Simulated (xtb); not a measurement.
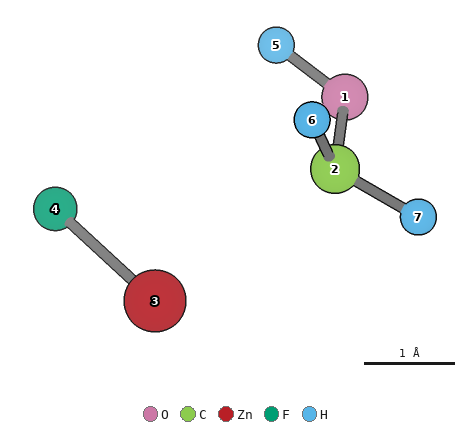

The input geometry (ball-and-stick view, seen at a tilt; atoms are numbered from 1 in the order of the input). Sticks mark near contacts. Bond lengths as drawn: C–H 1.08 to 1.09 Å, C–O 1.38 Å, F–Zn 1.77 Å and H–O 0.97 Å.

**CH₃FOZn: geometry relaxation (part 1 of 4)**

System: CH₃FOZn.
Method: GFN1-xTB (xtb 6.7.1).

### Input file (mol.xyz)
```
7
start
O     -0.03853300     1.22479700    -0.99628700
C      0.74689400     0.88552700     0.08346100
Zn     0.18177800    -1.59629900     0.42602300
F     -1.53734100    -1.76578800     0.03089300
H     -0.97534000     1.17784700    -0.75878500
H      0.46669900     1.40668300     1.00202500
H      1.78216900     1.08100300    -0.17560000
```

### File .CHRG
```
0
```

### File .UHF
```
0
```

### File detailed.inp
```
$scc
   broydamp=0.2
$opt
   microcycle=50
$end
```

Command:
```bash
xtb mol.xyz --etemp 7000 -I detailed.inp --wbo --gfn 1 --opt | tee mol.out
```

### Output
```
* xtb version 6.7.1
   ID    Z sym.   atoms
    1    8 O      1
    2    6 C      2
    3   30 Zn     3
    4    9 F      4
    5    1 H      5-7

           -------------------------------------------------
          |                Calculation Setup                |
           -------------------------------------------------

          program call               : xtb mol.xyz --etemp 7000 -I detailed.inp --wbo --gfn 1 --opt
          coordinate file            : mol.xyz
          omp threads                :                     1

molecular fragmentation (1/2 indicates fragments):
1112112
# atoms in fragment 1/2:     5     2
 fragment masses (1/2) :       95.40       20.01
CMA distance (Bohr)    :   3.413
constraining FC (au)   :  0.0500

           -------------------------------------------------
          |                 G F N 1 - x T B                 |
           -------------------------------------------------

      * Hamiltonian:
        H0-scaling (s, p, d)           1.850000    2.250000    2.000000
        zeta-weighting                 0.000000
      * Dispersion:
        s8                             2.400000
        a1                             0.630000
        a2                             5.000000
        s9                             0.000000
      * Repulsion:
        kExp                           1.500000
        rExp                           1.000000
      * Coulomb:
        alpha                          2.000000
        third order                    atomic
        anisotropic                    false
      * Halogen bond correction:
        rad-scale                      1.300000
        damping                        0.440000

          ...................................................
          :                      SETUP                      :
          :.................................................:
          :  # basis functions                  22          :
          :  # atomic orbitals                  22          :
          :  # shells                           14          :
          :  # electrons                        22          :
          :  # halogen bonds                     0          :
          :  max. iterations                   250          :
          :  Hamiltonian                  GFN1-xTB          :
          :  restarted?                      false          :
          :  GBSA solvation                  false          :
          :  PC potential                    false          :
          :  electronic temp.         7000.0000000     K    :
          :  accuracy                    1.0000000          :
          :  -> integral cutoff          0.2500000E+02      :
          :  -> integral neglect         0.1000000E-07      :
          :  -> SCF convergence          0.1000000E-05 Eh   :
          :  -> wf. convergence          0.2000000E-04 e    :
          :  Broyden damping             0.2000000          :
          :  net charge                          0          :
          :  unpaired electrons                  0          :
          ...................................................

 iter      E             dE          RMSdq      gap      omega  full diag
   1    -14.2400417 -0.142400E+02  0.593E+00    2.80       0.0  T
   2    -14.4045240 -0.164482E+00  0.486E+00    1.81       1.0  T
   3    -14.4080549 -0.353090E-02  0.395E+00    1.81       1.0  T
   4    -14.4050764  0.297850E-02  0.467E-01    1.85       1.0  T
   5    -14.4007632  0.431316E-02  0.811E-01    1.82       1.0  T
   6    -14.4050675 -0.430428E-02  0.562E-01    1.81       1.0  T
   7    -14.4086827 -0.361524E-02  0.561E-02    1.81       1.0  T
   8    -14.4086896 -0.680709E-05  0.360E-02    1.81       1.1  T
   9    -14.4087015 -0.119013E-04  0.118E-02    1.81       3.2  T
  10    -14.4087007  0.798601E-06  0.139E-02    1.81       2.7  T
  11    -14.4087027 -0.209631E-05  0.418E-03    1.81       9.0  T
  12    -14.4087030 -0.223960E-06  0.450E-04    1.81      84.0  T
  13    -14.4087030 -0.199917E-08  0.189E-04    1.81     200.0  T
  14    -14.4087030 -0.207283E-09  0.582E-05    1.81     649.2  T

   *** convergence criteria satisfied after 14 iterations ***

         #    Occupation            Energy/Eh            Energy/eV
      -------------------------------------------------------------
         1        2.0000           -0.8000259             -21.7698
       ...           ...                  ...                  ...
         5        1.9999           -0.5832490             -15.8710
         6        1.9998           -0.5651659             -15.3789
         7        1.9967           -0.5020096             -13.6604
         8        1.9861           -0.4702550             -12.7963
         9        1.9675           -0.4512077             -12.2780
        10        1.9665           -0.4505860             -12.2611
        11        1.6759           -0.3967011             -10.7948 (HOMO)
        12        0.4072           -0.3300475              -8.9810 (LUMO)
        13        0.0003           -0.1666236              -4.5341
        14        0.0001           -0.1435226              -3.9054
        15        0.0001           -0.1256727              -3.4197
        16        0.0000           -0.0643875              -1.7521
       ...           ...                  ...                  ...
        22                          0.3924941              10.6803
      -------------------------------------------------------------
                  HL-Gap            0.0666536 Eh            1.8137 eV
             Fermi-level           -0.3602819 Eh           -9.8038 eV

 SCC (total)                   0 d,  0 h,  0 min,  0.004 sec
 SCC setup                      ...        0 min,  0.000 sec (  2.558%)
 Dispersion                     ...        0 min,  0.000 sec (  0.860%)
 classical contributions        ...        0 min,  0.000 sec (  0.166%)
 integral evaluation            ...        0 min,  0.001 sec ( 18.467%)
 iterations                     ...        0 min,  0.002 sec ( 46.036%)
 molecular gradient             ...        0 min,  0.001 sec ( 29.244%)
 printout                       ...        0 min,  0.000 sec (  2.303%)

         :::::::::::::::::::::::::::::::::::::::::::::::::::::
         ::                     SUMMARY                     ::
         :::::::::::::::::::::::::::::::::::::::::::::::::::::
         :: total energy             -14.346879625039 Eh    ::
         :: gradient norm              0.024819128480 Eh/a0 ::
         :: HOMO-LUMO gap              1.813736261487 eV    ::
         ::.................................................::
         :: SCC energy               -14.408702975243 Eh    ::
         :: -> electrostatic           0.076971385179 Eh    ::
         :: repulsion energy           0.063384107350 Eh    ::
         :: dispersion energy         -0.001560757146 Eh    ::
         :: halogen bond corr.         0.000000000000 Eh    ::
         :: add. restraining           0.000000000000 Eh    ::
         :: total charge               0.000000000000 e     ::
         :::::::::::::::::::::::::::::::::::::::::::::::::::::

      -----------------------------------------------------------
     |                   =====================                   |
     |                        A N C O P T                        |
     |                   =====================                   |
     |               Approximate Normal Coordinate               |
     |                Rational Function Optimizer                |
      -----------------------------------------------------------

          ...................................................
          :                      SETUP                      :
          :.................................................:
          :   optimization level            normal          :
          :   max. optcycles                   200          :
          :   ANC micro-cycles                  50          :
          :   degrees of freedom                15          :
          :.................................................:
          :   RF solver                   davidson          :
          :   write xtbopt.log                true          :
          :   linear?                        false          :
          :   energy convergence         0.5000000E-05 Eh   :
          :   grad. convergence          0.1000000E-02 Eh/α :
          :   maximum RF displ.          1.0000000          :
          :   Hlow (freq-cutoff)         0.1000000E-01      :
          :   Hmax (freq-cutoff)         5.0000000          :
          :   S6 in model hess.         20.0000000          :
          ...................................................

generating ANC from exact Hessian ...
Using Lindh-Hessian (1995)
 Shifting diagonal of input Hessian by    9.5393582894477778E-003
 Lowest  eigenvalues of input Hessian
    0.000000    0.000000    0.000000    0.000000    0.000000    0.000000
    0.010000    0.010863    0.012060    0.013261    0.029605    0.047436
    0.096161    0.132814    0.144704    0.257785    0.673132    0.892896
 Highest eigenvalues
    0.257785    0.673132    0.892896    1.082407    1.259422    1.534769

........................................................................
.............................. CYCLE    1 ..............................
........................................................................

 iter      E             dE          RMSdq      gap      omega  full diag
   1    -14.4087030 -0.144087E+02  0.226E-06    1.81       0.0  T
   2    -14.4087030 -0.301981E-13  0.100E-06    1.81   37728.0  T
   3    -14.4087030 -0.266454E-13  0.442E-07    1.81   85593.6  T
     SCC iter.                  ...        0 min,  0.001 sec
     gradient                   ...        0 min,  0.001 sec
 * total energy  :   -14.3468796 Eh     change       -0.3324452E-10 Eh
   gradient norm :     0.0248198 Eh/α   predicted     0.0000000E+00 (-100.00%)
   displ. norm   :     0.4063220 α      lambda       -0.5991688E-02
   maximum displ.:     0.3712554 α      in ANC's #5, #3, #2, ...

........................................................................
.............................. CYCLE    2 ..............................
........................................................................

 iter      E             dE          RMSdq      gap      omega  full diag
   1    -14.4123531 -0.144124E+02  0.225E-01    2.30       0.0  T
   2    -14.4128840 -0.530895E-03  0.888E-02    2.28       1.0  T
   3    -14.4129075 -0.235211E-04  0.454E-02    2.27       1.0  T
   4    -14.4129097 -0.219011E-05  0.221E-02    2.27       1.7  T
   5    -14.4129098 -0.102442E-06  0.452E-03    2.27       8.4  T
   6    -14.4129099 -0.704512E-07  0.787E-04    2.27      48.1  T
   7    -14.4129099 -0.506353E-08  0.352E-04    2.27     107.3  T
   8    -14.4129099 -0.424635E-09  0.403E-05    2.27     936.8  T
   9    -14.4129099 -0.988720E-11  0.217E-05    2.27    1740.3  T
     SCC iter.                  ...        0 min,  0.001 sec
     gradient                   ...        0 min,  0.001 sec
 * total energy  :   -14.3522551 Eh     change       -0.5375505E-02 Eh
   gradient norm :     0.0193329 Eh/α   predicted    -0.3490457E-02 ( -35.07%)
   displ. norm   :     0.7728790 α      lambda       -0.9707234E-02
   maximum displ.:     0.7179310 α      in ANC's #5, #3, #6, ...

........................................................................
.............................. CYCLE    3 ..............................
........................................................................

 iter      E             dE          RMSdq      gap      omega  full diag
   1    -14.4153371 -0.144153E+02  0.655E-01    3.55       0.0  T
   2    -14.4174371 -0.209992E-02  0.346E-01    3.43       1.0  T
   3    -14.4178990 -0.461907E-03  0.125E-01    3.33       1.0  T
   4    -14.4178963  0.263616E-05  0.594E-02    3.36       1.0  T
   5    -14.4179057 -0.936820E-05  0.316E-02    3.34       1.2  T
   6    -14.4179096 -0.394592E-05  0.228E-02    3.36       1.7  T
   7    -14.4179149 -0.523467E-05  0.839E-04    3.35      45.1  T
   8    -14.4179149 -0.250836E-08  0.582E-04    3.35      65.0  T
   9    -14.4179149 -0.231719E-08  0.601E-05    3.35     628.7  T
  10    -14.4179149 -0.214122E-10  0.310E-05    3.35    1219.7  T
     SCC iter.                  ...        0 min,  0.001 sec
     gradient                   ...        0 min,  0.001 sec
 * total energy  :   -14.3510213 Eh     change        0.1233784E-02 Eh
   gradient norm :     0.0406091 Eh/α   predicted    -0.7752918E-02 (-728.39%)
   displ. norm   :     0.4401050 α      lambda       -0.1600181E-01
   maximum displ.:     0.4254811 α      in ANC's #5, #6, #8, ...

........................................................................
.............................. CYCLE    4 ..............................
........................................................................

 iter      E             dE          RMSdq      gap      omega  full diag
   1    -14.4153475 -0.144153E+02  0.507E-01    2.58       0.0  T
   2    -14.4167268 -0.137933E-02  0.227E-01    2.65       1.0  T
   3    -14.4168846 -0.157718E-03  0.882E-02    2.68       1.0  T
   4    -14.4168846 -0.654443E-07  0.503E-02    2.68       1.0  T
   5    -14.4168854 -0.755972E-06  0.108E-02    2.68       3.5  T
   6    -14.4168860 -0.581620E-06  0.127E-03    2.68      29.8  T
   7    -14.4168860 -0.129456E-07  0.508E-04    2.68      74.4  T
   8    -14.4168860 -0.623736E-09  0.197E-04    2.68     192.3  T
   9    -14.4168860 -0.426253E-09  0.218E-05    2.68    1732.7  T
     SCC iter.                  ...        0 min,  0.001 sec
     gradient                   ...        0 min,  0.001 sec
 * total energy  :   -14.3556165 Eh     change       -0.4595146E-02 Eh
   gradient norm :     0.0110407 Eh/α   predicted    -0.9550620E-02 ( 107.84%)
   displ. norm   :     0.1447609 α      lambda       -0.6397462E-03
   maximum displ.:     0.1053223 α      in ANC's #2, #1, #5, ...

........................................................................
.............................. CYCLE    5 ..............................
........................................................................

 iter      E             dE          RMSdq      gap      omega  full diag
   1    -14.4177261 -0.144177E+02  0.614E-02    2.77       0.0  T
   2    -14.4177483 -0.221619E-04  0.286E-02    2.76       1.3  T
   3    -14.4177511 -0.283794E-05  0.117E-02    2.76       3.2  T
   4    -14.4177512 -0.258038E-07  0.689E-03    2.76       5.5  T
   5    -14.4177512 -0.962382E-08  0.154E-03    2.76      24.5  T
   6    -14.4177512 -0.111776E-07  0.288E-04    2.76     131.4  T
   7    -14.4177512 -0.196664E-09  0.552E-05    2.76     684.2  T
   8    -14.4177512 -0.283169E-10  0.944E-06    2.76    4004.1  T
     SCC iter.                  ...        0 min,  0.001 sec
     gradient                   ...        0 min,  0.001 sec
 * total energy  :   -14.3561542 Eh     change       -0.5377549E-03 Eh
   gradient norm :     0.0071116 Eh/α   predicted    -0.3265784E-03 ( -39.27%)
   displ. norm   :     0.3503766 α      lambda       -0.9202430E-03
   maximum displ.:     0.2621932 α      in ANC's #2, #1, #5, ...

........................................................................
.............................. CYCLE    6 ..............................
........................................................................

 iter      E             dE          RMSdq      gap      omega  full diag
   1    -14.4176021 -0.144176E+02  0.116E-01    2.89       0.0  T
   2    -14.4177297 -0.127590E-03  0.407E-02    2.87       1.0  T
   3    -14.4177368 -0.712910E-05  0.207E-02    2.86       1.8  T
   4    -14.4177374 -0.587082E-06  0.109E-02    2.86       3.5  T
   5    -14.4177375 -0.521728E-07  0.289E-03    2.86      13.1  T
   6    -14.4177375 -0.209838E-07  0.876E-04    2.86      43.2  T
   7    -14.4177375 -0.121273E-08  0.291E-04    2.86     130.0  T
   8    -14.4177375 -0.821707E-09  0.189E-05    2.86    2004.1  T
   9    -14.4177375 -0.623501E-12  0.880E-06    2.86    4295.7  T
     SCC iter.                  ...        0 min,  0.001 sec
     gradient                   ...        0 min,  0.001 sec
 * total energy  :   -14.3566816 Eh     change       -0.5273279E-03 Eh
   gradient norm :     0.0068064 Eh/α   predicted    -0.5166069E-03 (  -2.03%)
   displ. norm   :     0.1746085 α      lambda       -0.2689214E-03
   maximum displ.:     0.1422524 α      in ANC's #2, #1, #3, ...

........................................................................
.............................. CYCLE    7 ..............................
........................................................................
```

Timing: the xtb run behind this (7 atoms in its input) needed 0.09 s (wall time) on one thread of Arm Neoverse V1. The host was shared with other jobs.
